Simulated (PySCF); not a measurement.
Ti: atomic calculation

Ti, configuration 1s2 2s2 2p6 3s2 3p6 3d4, multiplicity 5. Computed at this level: unrestricted HF, x2c-QZVPPall, spin-free X2C-1e, Gaussian nucleus (PySCF).

Summary:

```
      quantity                      value
       outcome                  converged
  total energy        −852.592760 hartree
          ⟨S²⟩                      6.002
          ⟨L²⟩                       6.09
SCF iterations                         12
      hardware  1 CPU thread, shared host
      CPU time     11 s (integrals apart)
```

Remarks:

This is not the ground configuration of the species.

Input file:
```python
from pyscf import gto, scf, dft, mp, cc
import basis_set_exchange as bse
mol = gto.M(atom="Ti 0 0 0", charge=0, spin=4, symmetry="D2h",
            basis=gto.basis.parse(bse.get_basis("x2c-QZVPPall", elements=["Ti"], fmt="nwchem")),
            nucmod="G")
mf = scf.UHF(mol).sfx2c1e()
mf.irrep_nelec = {'Ag': (4, 3), 'B1g': (1, 0), 'B2g': (1, 0), 'B3g': (1, 0), 'B1u': (2, 2), 'B2u': (2, 2), 'B3u': (2, 2)}
mf.kernel()
```

The script is an equivalent of what the driver set up; the driver started from orbitals of its own, so the log can be shorter than this script's would be, and it computed the properties (radii, ⟨L²⟩, response) afterwards. It held the occupations shell by shell, which the script's counts by irreducible representation don't always enforce.

The program's output (extracts):
```
damping factor = 0
level_shift factor = 0
DIIS = <class 'pyscf.scf.diis.CDIIS'>
diis_start_cycle = 1
diis_space = 10
diis_damp = 0
SCF conv_tol = 1e-09
SCF conv_tol_grad = None
number electrons alpha = 13  beta = 9
cycle= 1 E= -852.592661221573  delta_E= -0.00282  |g|= 0.0186  |ddm|= 0.0287
cycle= 2 E= -852.592780436873  delta_E= -0.000119  |g|= 0.00475  |ddm|= 0.00758
cycle= 3 E= -852.592855502497  delta_E= -7.51e-05  |g|= 0.00392  |ddm|= 0.0105
cycle= 4 E= -852.592912355568  delta_E= -5.69e-05  |g|= 0.00443  |ddm|= 0.00561
cycle= 5 E= -852.592763181311  delta_E= 0.000149  |g|= 0.00092  |ddm|= 0.0226
cycle= 6 E= -852.592758662207  delta_E= 4.52e-06  |g|= 0.000312  |ddm|= 0.00517
cycle= 7 E= -852.592759097648  delta_E= -4.35e-07  |g|= 0.000237  |ddm|= 0.00103
cycle= 8 E= -852.592759629443  delta_E= -5.32e-07  |g|= 0.00013  |ddm|= 0.00189
cycle= 9 E= -852.592759759154  delta_E= -1.3e-07  |g|= 0.000106  |ddm|= 0.00065
cycle= 10 E= -852.592759947155  delta_E= -1.88e-07  |g|= 4.41e-05  |ddm|= 0.00142
cycle= 11 E= -852.592759980255  delta_E= -3.31e-08  |g|= 8.77e-06  |ddm|= 0.000834
cycle= 12 E= -852.592759980528  delta_E= -2.73e-10  |g|= 4.22e-06  |ddm|= 0.000103
converged SCF energy = -852.592759980528  <S^2> = 6.0018063  2S+1 = 5.0007225
```

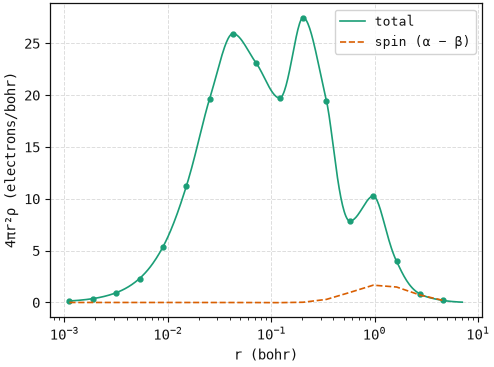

Fig. 1: Spherically averaged radial density 4πr²ρ of the mean field and its spin part; markers are the stored points, which are sparse, and the line is a monotone interpolation between them. The largest stored value is 27.5 electrons/bohr at r = 0.20 bohr. Root-mean-square radii of the shells: 1s 0.0804, 2p 0.320, 2s 0.350, 3s 1.10, 3p 1.21, 3d 2.52 bohr.
